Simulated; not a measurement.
# H7OPSi2: shift of H6 from Si3 to P2

How high is the barrier for the shift of H6 from Si3 to P2? Relax the two ends, then run a nudged elastic band between them. SMILES of the start: OP([SiH3])[SiH3].

Method: UKS LDA/cc-pVDZ.

### Step 1. The structure to begin with

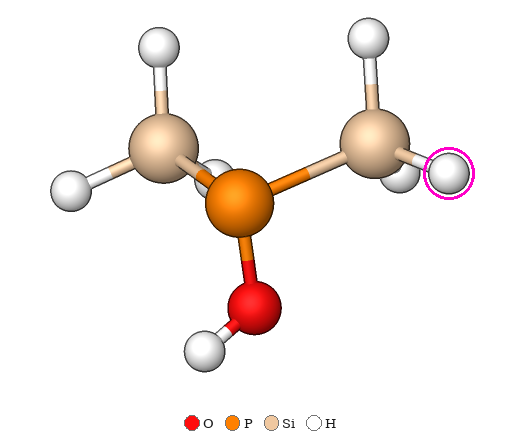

The starting structure, seen from a chosen angle (oxygen red, phosphorus orange, silicon light orange, hydrogen white). Ringed: H6.

Coordinates:

```xyz
11

O    -0.3391    1.9530   -0.1717
P     0.7455    0.8373   -0.2690
Si    0.4113   -0.2303    1.6530
Si   -0.2154   -0.7280   -1.4628
H    -0.2493    2.6859   -0.8849
H     0.9249    0.6473    2.7741
H     1.2712   -1.4801    1.6544
H    -0.9509   -0.5404    1.8690
H    -1.6354   -1.0049   -0.8698
H    -0.4249   -0.2266   -2.8237
H     0.5277   -1.9703   -1.4480
```

### Step 2. Relaxing end A

File input.yaml:

```yaml
crystal:
  periodic: [false, false, false]
  atoms:
    - { symbol: O, position_ang: [-0.3391, 1.953, -0.1717] }
    - { symbol: P, position_ang: [0.7455, 0.8373, -0.269] }
    - { symbol: Si, position_ang: [0.4113, -0.2303, 1.653] }
    - { symbol: Si, position_ang: [-0.2154, -0.728, -1.4628] }
    - { symbol: H, position_ang: [-0.2493, 2.6859, -0.8849] }
    - { symbol: H, position_ang: [0.9249, 0.6473, 2.7741] }
    - { symbol: H, position_ang: [1.2712, -1.4801, 1.6544] }
    - { symbol: H, position_ang: [-0.9509, -0.5404, 1.869] }
    - { symbol: H, position_ang: [-1.6354, -1.0049, -0.8698] }
    - { symbol: H, position_ang: [-0.4249, -0.2266, -2.8237] }
    - { symbol: H, position_ang: [0.5277, -1.9703, -1.448] }
magnetization:
  spin_polarized: true
basis:
  gaussian: { orbitals: cc-pVDZ }
hamiltonian:
  xc: lda
relax:
  f_tol: 0.02
  max_steps: 50
output:
  orbitals: {}
```

The run is started by

```
$ dft run input.yaml --threads 2 --pin off --max-ram 3072MiB --backend cpu --events-out ev --progress --plain --runs-dir out
```

Standard output:

```text
Warning: RAYON_NUM_THREADS=2 ignored (pool sized by the plan → 2); use --threads N
The last accepted step is kept in <dir> (removed where the run ends without a failure and the disk answers)
Engine: dft, x86_64-unknown-linux-gnu
Functional definition: SPW92
  exchange = slater_x
  correlation = pw_c
1279 factors; their error is unknown
mean field evaluation 1: about -27085.5528 eV, gradient 3.4e1 eV
mean field evaluation 2: about -27070.0817 eV, gradient 7.3e1 eV
mean field evaluation 4: about -27090.0980 eV, gradient 4.0e0 eV
mean field evaluation 8: about -27090.1834 eV, gradient 7.8e-2 eV
mean field evaluation 16: about -27090.1834 eV, gradient 2.6e-5 eV
mean field -27090.18342342 eV, -995.5458784250 hartree, gradient 2.6e-5 eV, S^2 0.000000; 0 other end points of the search recorded, 0 dependent functions left out
the calculation of the forces begins
reference -27090.18346509 eV, -995.5458799563 hartree; 29, 29 occupied and 74, 74 virtual orbitals, 1279 factors
relax step   1: F+E_penalty+E_count = -27090.18342342 eV  Δ(F+E_penalty+E_count) = +0.000e0 eV  max|allowed force component| = 4.964e0 eV/Å  Δτ_max = 0.0000 Å  (28 SCF iters, accepted)
these checks for a lower state are left out or cut short: starts, cluster_reference, orbital_swaps, neighbouring_geometries, increment
1279 factors; their error is unknown
mean field -27090.65936848 eV, -995.5633690833 hartree, gradient 5.1e-5 eV, S^2 0.000000; 0 other end points of the search recorded, 0 dependent functions left out
the calculation of the forces begins
reference -27090.65941059 eV, -995.5633706307 hartree; 29, 29 occupied and 74, 74 virtual orbitals, 1279 factors
relax step   2: F+E_penalty+E_count = -27090.65936848 eV  Δ(F+E_penalty+E_count) = -4.759e-1 eV  max|allowed force component| = 3.667e0 eV/Å  Δτ_max = 0.1849 Å  (31 SCF iters, accepted)
these checks for a lower state are left out or cut short: starts, cluster_reference, orbital_swaps, neighbouring_geometries, increment
1279 factors; their error is unknown
mean field -27090.74926824 eV, -995.5666728384 hartree, gradient 6.4e-5 eV, S^2 0.000000; 0 other end points of the search recorded, 0 dependent functions left out
the calculation of the forces begins
reference -27090.74930984 eV, -995.5666743672 hartree; 29, 29 occupied and 74, 74 virtual orbitals, 1279 factors
relax step   3: F+E_penalty+E_count = -27090.74926824 eV  Δ(F+E_penalty+E_count) = -8.990e-2 eV  max|allowed force component| = 3.016e0 eV/Å  Δτ_max = 0.1998 Å  (31 SCF iters, accepted)
these checks for a lower state are left out or cut short: starts, cluster_reference, orbital_swaps, neighbouring_geometries, increment
1279 factors; their error is unknown
mean field evaluation 32: about -27090.8539 eV, gradient 1.9e-3 eV
mean field -27090.85389435 eV, -995.5705177771 hartree, gradient 1.7e-5 eV, S^2 0.000000; 0 other end points of the search recorded, 0 dependent functions left out
the calculation of the forces begins
reference -27090.85393664 eV, -995.5705193311 hartree; 29, 29 occupied and 74, 74 virtual orbitals, 1279 factors
relax step   4: F+E_penalty+E_count = -27090.85389435 eV  Δ(F+E_penalty+E_count) = -1.046e-1 eV  max|allowed force component| = 1.262e0 eV/Å  Δτ_max = 0.1943 Å  (30 SCF iters, accepted)
these checks for a lower state are left out or cut short: starts, cluster_reference, orbital_swaps, neighbouring_geometries, increment
1279 factors; their error is unknown
mean field -27090.88686746 eV, -995.5717295164 hartree, gradient 8.6e-5 eV, S^2 0.000000; 0 other end points of the search recorded, 0 dependent functions left out
the calculation of the forces begins
reference -27090.88690966 eV, -995.5717310672 hartree; 29, 29 occupied and 74, 74 virtual orbitals, 1279 factors
relax step   5: F+E_penalty+E_count = -27090.88686746 eV  Δ(F+E_penalty+E_count) = -3.297e-2 eV  max|allowed force component| = 1.714e-1 eV/Å  Δτ_max = 0.0657 Å  (26 SCF iters, accepted)
these checks for a lower state are left out or cut short: starts, cluster_reference, orbital_swaps, neighbouring_geometries, increment
1279 factors; their error is unknown
mean field -27090.88864632 eV, -995.5717948885 hartree, gradient 5.8e-6 eV, S^2 0.000000; 0 other end points of the search recorded, 0 dependent functions left out
the calculation of the forces begins
reference -27090.88868856 eV, -995.5717964407 hartree; 29, 29 occupied and 74, 74 virtual orbitals, 1279 factors
relax step   6: F+E_penalty+E_count = -27090.88864632 eV  Δ(F+E_penalty+E_count) = -1.779e-3 eV  max|allowed force component| = 5.917e-2 eV/Å  Δτ_max = 0.0707 Å  (29 SCF iters, accepted)
these checks for a lower state are left out or cut short: starts, cluster_reference, orbital_swaps, neighbouring_geometries, increment
1279 factors; their error is unknown
mean field -27090.88950458 eV, -995.5718264289 hartree, gradient 8.5e-5 eV, S^2 0.000000; 0 other end points of the search recorded, 0 dependent functions left out
the calculation of the forces begins
reference -27090.88954689 eV, -995.5718279837 hartree; 29, 29 occupied and 74, 74 virtual orbitals, 1279 factors
relax step   7: F+E_penalty+E_count = -27090.88950458 eV  Δ(F+E_penalty+E_count) = -8.583e-4 eV  max|allowed force component| = 4.028e-2 eV/Å  Δτ_max = 0.0355 Å  (26 SCF iters, accepted)
these checks for a lower state are left out or cut short: starts, cluster_reference, orbital_swaps, neighbouring_geometries, increment
1279 factors; their error is unknown
mean field -27090.88964530 eV, -995.5718316002 hartree, gradient 6.7e-6 eV, S^2 0.000000; 0 other end points of the search recorded, 0 dependent functions left out
the calculation of the forces begins
reference -27090.88968765 eV, -995.5718331566 hartree; 29, 29 occupied and 74, 74 virtual orbitals, 1279 factors
relax step   8: F+E_penalty+E_count = -27090.88964530 eV  Δ(F+E_penalty+E_count) = -1.407e-4 eV  max|allowed force component| = 2.004e-2 eV/Å  Δτ_max = 0.0129 Å  (25 SCF iters, accepted)
these checks for a lower state are left out or cut short: starts, cluster_reference, orbital_swaps, neighbouring_geometries, increment
1279 factors; their error is unknown
mean field -27090.88977482 eV, -995.5718363599 hartree, gradient 8.5e-5 eV, S^2 0.000000; 0 other end points of the search recorded, 0 dependent functions left out
the calculation of the forces begins
reference -27090.88981717 eV, -995.5718379164 hartree; 29, 29 occupied and 74, 74 virtual orbitals, 1279 factors
relax step   9: F+E_penalty+E_count = -27090.88977482 eV  Δ(F+E_penalty+E_count) = -1.295e-4 eV  max|allowed force component| = 1.316e-2 eV/Å  Δτ_max = 0.0150 Å  (27 SCF iters, accepted)
1279 factors; their error is unknown
mean field evaluation 64: about -27090.9236 eV, gradient 3.5e-2 eV
mean field -27090.88977482 eV, -995.5718363599 hartree, gradient 8.5e-5 eV, S^2 0.000000; 1 other end points of the search recorded, 0 dependent functions left out
the calculation of the forces begins
reference -27090.88981717 eV, -995.5718379164 hartree; 29, 29 occupied and 74, 74 virtual orbitals, 1279 factors
Total energy: -27090.88981717 eV, -995.5718379164 hartree
Atom 0 at    -0.467298     1.902777    -0.241343 Å, force    -0.002595     0.004924    -0.002639 eV/Å
Atom 1 at     0.841520     0.785497    -0.339636 Å, force     0.013156    -0.005828     0.003020 eV/Å
Atom 2 at     0.461759    -0.173018     1.675833 Å, force     0.000583    -0.001420    -0.006999 eV/Å
Atom 3 at    -0.279610    -0.787782    -1.522792 Å, force    -0.005874     0.000139     0.006482 eV/Å
Atom 4 at    -0.106365     2.767057    -0.530025 Å, force    -0.006365     0.004829     0.000656 eV/Å
Atom 5 at     0.911956     0.782950     2.756581 Å, force    -0.001859    -0.001983    -0.001044 eV/Å
Atom 6 at     1.270429    -1.447942     1.771010 Å, force    -0.001182     0.000273     0.004411 eV/Å
Atom 7 at    -1.006470    -0.482144     1.864341 Å, force     0.003608    -0.001066     0.000229 eV/Å
Atom 8 at    -1.622641    -1.100985    -0.900993 Å, force     0.001752     0.001217    -0.003979 eV/Å
Atom 9 at    -0.493260    -0.256301    -2.921440 Å, force    -0.000052    -0.002570     0.000056 eV/Å
Atom 10 at     0.555579    -2.047208    -1.590937 Å, force    -0.001173     0.001485    -0.000194 eV/Å
Dipole moment:     0.090392     0.172997    -0.061667 e Å
```

Wall time 13 s (2 threads of Intel Xeon Platinum 8488C (Sapphire Rapids), shared host); peak memory 0.19 GiB.

The steps of the relaxation:

```
step  energy from step 1 (eV)  largest force component (eV/Å)
   1                   0.0000                          4.9641
   2                  -0.4759                          3.6673
   3                  -0.5658                          3.0157
   4                  -0.6705                          1.2617
   5                  -0.7034                          0.1714
   6                  -0.7052                          0.0592
   7                  -0.7061                          0.0403
   8                  -0.7062                          0.0200
   9                  -0.7064                          0.0132
```

Step 1 is the start.

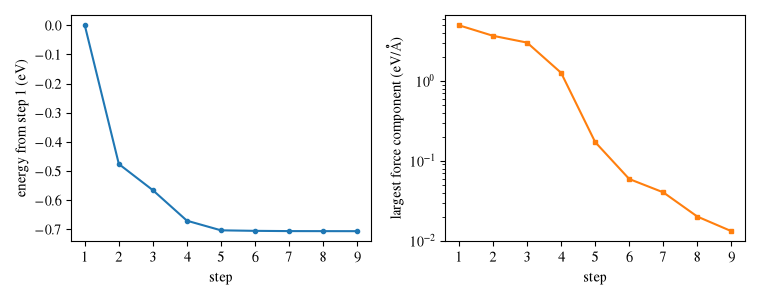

How energy and force went from step to step.

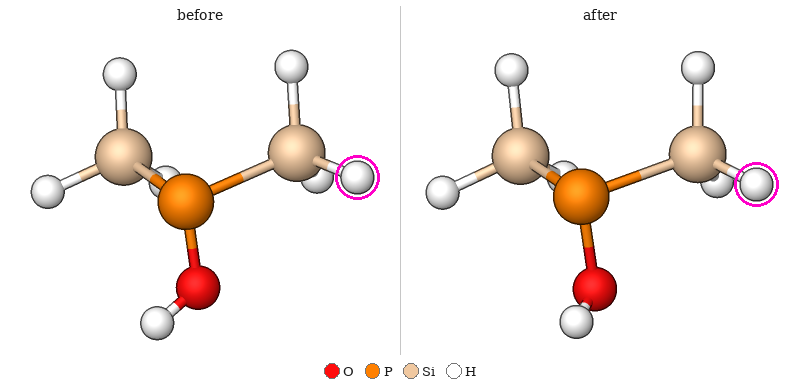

Before and after, at one scale.

After: Bond lengths: O1–P2 1.724 Å, P2–Si3 2.264 Å, P2–Si4 2.265 Å, O1–H5 0.980 Å, Si3–H6 1.511 Å, Si3–H7 1.513 Å, Si3–H8 1.512 Å, Si4–H9 1.513 Å, Si4–H10 1.511 Å, Si4–H11 1.513 Å. Angles (14 of 16 angles, heavy atoms first): O1–P2–Si3 95.5°, O1–P2–Si4 96.0°, Si3–P2–Si4 95.0°, P2–O1–H5 106.0°, P2–Si3–H6 108.6°, P2–Si3–H7 108.9°, P2–Si3–H8 111.1°, P2–Si4–H9 111.6°, P2–Si4–H10 108.0°, P2–Si4–H11 109.2°, H6–Si3–H7 109.2°, H6–Si3–H8 109.2°, H7–Si3–H8 109.8°, H9–Si4–H10 109.1°.

(Part 1 of 4 ends here.)
